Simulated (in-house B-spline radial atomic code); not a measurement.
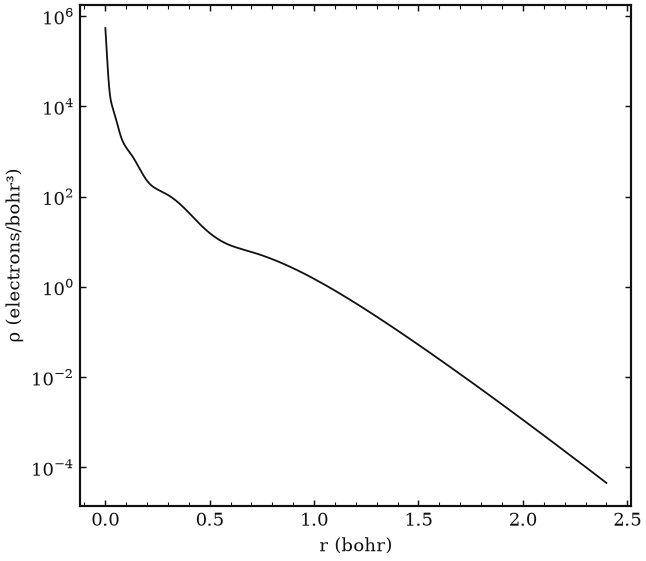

The uranium ion U¹⁴⁺; electrons: [Xe] 4f14 5d10. Computed with an in-house B-spline radial code: non-relativistic M06-2X, spin-polarised, spherical density, exact exchange averaged over the configuration, point nucleus, basis-set limit.

The plot shows the electron density ρ(r) on a logarithmic scale.

**Read the plot.**

The density falls from 540000 electrons/bohr³ at the inner end (r = 0.00022 bohr) to 0.001 at r = 2.02 bohr, a common measure of the size of an atom or ion. At the nucleus d ln ρ/dr is −180 per bohr, near the cusp value −2Z = −184. The steps in the slope mark the shells; the radial density has its minima at 0.021, 0.084 and 0.22 bohr.

Run time: the run behind this needed 0.94 s of wall time on one thread (processor not recorded).
